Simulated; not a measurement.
# quartet CHO2: levels of theory compared

We compute a comparison of 5 runs (U-r2SCAN0/STO-3G, U-wB97M-V/STO-3G, U-wB97X/STO-3G, UB2PLYP/STO-3G, UCAM-B3LYP/STO-3G) of quartet CHO2. 

Program for the calculation: unnamed code.

54 further runs of the same task are left out: 9 that didn't finish, 45 set aside as unsound or not needed.

### 1 Starting point

CHO2 has 4 atoms, charge 0, and is taken as a quartet. SMILES of the parent species: `[O]C=O`. The coordinates come from a PBE0-D4/def2-TZVP relaxation. That shape belongs to the parent species and isn't relaxed for this state.

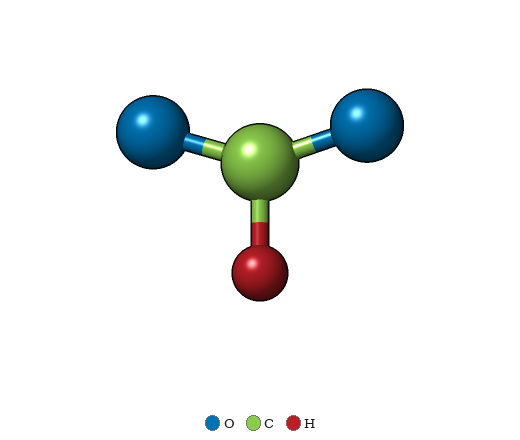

The structure, seen from a chosen angle (oxygen blue, carbon green, hydrogen red).

### 2 A single-point energy at U-r2SCAN0/STO-3G (run 1)

Contents of in.yaml:

```yaml
crystal:
  periodic: [false, false, false]
  atoms:
    - symbol: O
      position_ang: [-1.139100, 0.040200, 0.481900]
    - symbol: C
      position_ang: [-0.004500, -0.097700, 0.071000]
    - symbol: O
      position_ang: [1.014500, -0.755200, 0.138000]
    - symbol: H
      position_ang: [0.184800, 0.752600, -0.711300]
basis:
  gaussian:
    orbitals: STO-3G
magnetization:
  spin_polarized: true
  initial_magnetization: 3
hamiltonian:
  xc: {name: r2SCAN0}
accuracy: high
```

Run with:

```sh
$ dft run in.yaml --threads 1 --pin off --max-ram 2610MiB --events-out events.jsonl --progress --plain --runs-dir runs
```

Standard output:

```text
Warning: RAYON_NUM_THREADS=1 ignored (pool sized by the plan → 1); use --threads N
Functional definition: r2SCAN0
  name "r2SCAN0"
  parameter a = 0.25
  parameter k0 = 0.174
  parameter k1 = 0.065
  parameter a1 = 4.9479
  exchange = (1 - a)*r2scan_x(k0 = k0, k1 = k1, a1 = a1) + a*exact_x
  correlation = r2scan_c
276 factors; integrals over basis functions are off by at most 2.1e-8 eV
mean field evaluation 1: about -5066.5431 eV, gradient 7.1e0 eV
mean field evaluation 2: about -5066.9582 eV, gradient 3.7e0 eV
mean field evaluation 4: about -5067.0481 eV, gradient 1.0e-1 eV
mean field evaluation 8: about -5067.0645 eV, gradient 4.6e-3 eV
mean field evaluation 16: about -5067.0645 eV, gradient 7.6e-5 eV
mean field evaluation 32: about -5067.0517 eV, gradient 6.0e-1 eV
mean field -5067.06450875 eV, -186.2111861167 hartree, gradient 4.2e-8 eV, S^2 3.758042; 4 other end points of the search recorded, 0 dependent functions left out
reference -5067.06450906 eV, -186.2111861281 hartree; 13, 10 occupied and 3, 6 virtual orbitals, 276 factors
Total energy: -5067.06450906 eV, -186.2111861281 hartree
```

It took 4.5 s on 1 thread of Intel Xeon Platinum 8259CL at 2.50GHz (Skylake/Cascade Lake), shared host; peak memory 0.21 GiB.

### 3 The energy at U-wB97M-V/STO-3G (run 2)

Contents of run.yaml:

```yaml
basis:
  gaussian:
    orbitals: STO-3G
crystal:
  periodic: [false, false, false]
  atoms:
    - {symbol: O, position_ang: [-1.139100, 0.040200, 0.481900]}
    - {symbol: C, position_ang: [-0.004500, -0.097700, 0.071000]}
    - {symbol: O, position_ang: [1.014500, -0.755200, 0.138000]}
    - {symbol: H, position_ang: [0.184800, 0.752600, -0.711300]}
magnetization:
  spin_polarized: true
  initial_magnetization: 3
hamiltonian:
  xc: {name: wB97M-V}
accuracy: high
```

Run with:

```sh
$ dft run run.yaml --threads 1 --pin off --max-ram 2610MiB --events-out events.jsonl --progress --plain --runs-dir runs
```

Standard output:

```text
Warning: RAYON_NUM_THREADS=1 ignored (pool sized by the plan → 1); use --threads N
Functional definition: wB97M-V
  name "wB97M-V"
  parameter omega = 0.3/bohr
  parameter cx = 0.15
  parameter cx01 = 1.007
  parameter cx10 = 0.259
  parameter css00 = 0.443
  parameter css04 = -1.437
  parameter css10 = -4.535
  parameter css20 = -3.390
  parameter css43 = 4.278
  parameter cos00 = 1.000
  parameter cos10 = 1.358
  parameter cos20 = 2.924
  parameter cos21 = -8.812
  parameter cos60 = -1.390
  parameter cos61 = 9.142
  parameter b = 6.0
  parameter c = 0.01
  gx(w, u) = 1 - cx + cx01*u + cx10*w
  gss(w, u) = css00 + css04*u^4 + css10*w + css20*w^2 + css43*w^4*u^3
  gos(w, u) = cos00 + cos10*w + (cos20 + cos21*u)*w^2 + (cos60 + cos61*u)*w^6
  exchange = spin_sum(e_x_unif_sr(omega)*gx(b97_w, b97_u_x)) + cx*exact_x_sr(omega) + exact_x_lr(omega)
  correlation = spin_sum(e_c_pw_mod_same_spin*gss(b97_w, b97_u_same))
      + integral(e_c_pw_mod_opposite_spin*gos(b97_w_opposite, b97_u_opposite)) + vv10(b, c)
276 factors; integrals over basis functions are off by at most 2.1e-8 eV
123 factors; integrals over basis functions are off by at most 5.0e-10 eV
mean field evaluation 1: about -5067.9499 eV, gradient 1.0e1 eV
mean field evaluation 2: about -5068.6519 eV, gradient 4.4e0 eV
mean field evaluation 4: about -5068.7812 eV, gradient 3.0e-1 eV
mean field evaluation 8: about -5068.7856 eV, gradient 1.1e-2 eV
mean field evaluation 16: about -5068.7856 eV, gradient 2.5e-4 eV
mean field evaluation 32: about -5068.7769 eV, gradient 4.6e-1 eV
mean field -5068.78561601 eV, -186.2744356420 hartree, gradient 7.4e-8 eV, S^2 3.753551; 4 other end points of the search recorded, 0 dependent functions left out
reference -5068.78561738 eV, -186.2744356925 hartree; 13, 10 occupied and 3, 6 virtual orbitals, 276 factors
Total energy: -5068.78561738 eV, -186.2744356925 hartree
```

It took 18 s on 1 thread of Intel Xeon Platinum 8259CL at 2.50GHz (Skylake/Cascade Lake), shared host; peak memory 0.41 GiB.

Runs 3 to 4 aren't shown in full; the table further down has their settings and results.

### 4 A single-point energy at UCAM-B3LYP/STO-3G (run 5)

Contents of run.yaml:

```yaml
crystal:
  periodic: [false, false, false]
  atoms:
    - {symbol: O, position_ang: [-1.139100, 0.040200, 0.481900]}
    - {symbol: C, position_ang: [-0.004500, -0.097700, 0.071000]}
    - {symbol: O, position_ang: [1.014500, -0.755200, 0.138000]}
    - {symbol: H, position_ang: [0.184800, 0.752600, -0.711300]}
basis:
  gaussian: {orbitals: STO-3G}
magnetization: {spin_polarized: true, initial_magnetization: 3}
hamiltonian: {xc: {name: CAM-B3LYP}}
accuracy: high
```

Run with:

```sh
$ dft run run.yaml --threads 1 --pin off --max-ram 2610MiB --events-out events.jsonl --progress --plain --runs-dir runs
```

Standard output:

```text
Warning: RAYON_NUM_THREADS=1 ignored (pool sized by the plan → 1); use --threads N
Functional definition: CAM-B3LYP
  name "CAM-B3LYP"
  parameter alpha = 0.19
  parameter beta = 0.46
  parameter omega = 0.33/bohr
  parameter ac = 0.81
  exchange = (1 - alpha - beta)*b88_x + beta*b88_x_sr(omega) + alpha*exact_x + beta*exact_x_lr(omega)
  correlation = (1 - ac)*vwn5_c + ac*lyp_c
276 factors; integrals over basis functions are off by at most 2.1e-8 eV
133 factors; integrals over basis functions are off by at most 6.1e-10 eV
mean field evaluation 1: about -5065.8199 eV, gradient 8.7e0 eV
mean field evaluation 2: about -5066.3565 eV, gradient 4.3e0 eV
mean field evaluation 4: about -5066.4741 eV, gradient 2.0e-1 eV
mean field evaluation 8: about -5066.4824 eV, gradient 5.5e-3 eV
mean field evaluation 16: about -5066.4824 eV, gradient 7.9e-5 eV
mean field evaluation 32: about -5066.2546 eV, gradient 1.8e0 eV
mean field -5066.48244888 eV, -186.1897958113 hartree, gradient 5.6e-8 eV, S^2 3.755296; 4 other end points of the search recorded, 0 dependent functions left out
reference -5066.48245818 eV, -186.1897961531 hartree; 13, 10 occupied and 3, 6 virtual orbitals, 276 factors
Total energy: -5066.48245818 eV, -186.1897961531 hartree
```

It took 2.6 s on 1 thread of Intel Xeon Platinum 8259CL at 2.50GHz (Skylake/Cascade Lake), shared host; peak memory 0.12 GiB.

### 5 All runs side by side

```tsv
run	level	frozen core orbitals	energy (Eh)	⟨S²⟩	wall time
1	U-r2SCAN0/STO-3G	–	-186.211186	3.758	4.5 s
2	U-wB97M-V/STO-3G	–	-186.274436	3.754	18 s
3	U-wB97X/STO-3G	–	-186.254129	3.754	10 s
4	UB2PLYP/STO-3G	3	-186.027849	3.758	2.2 s
5	UCAM-B3LYP/STO-3G	–	-186.189796	3.755	2.6 s
```

### 6 What came out

```
           quantity          value
run 5: total energy  -186.18980 Eh
        run 5: ⟨S²⟩          3.755
```

Totals of different functionals can't be ranked against each other. In runs 1, 2, 3, 4, 5 the basis is minimal, so the values are rough. All runs together took 38 s, the longest 18 s.
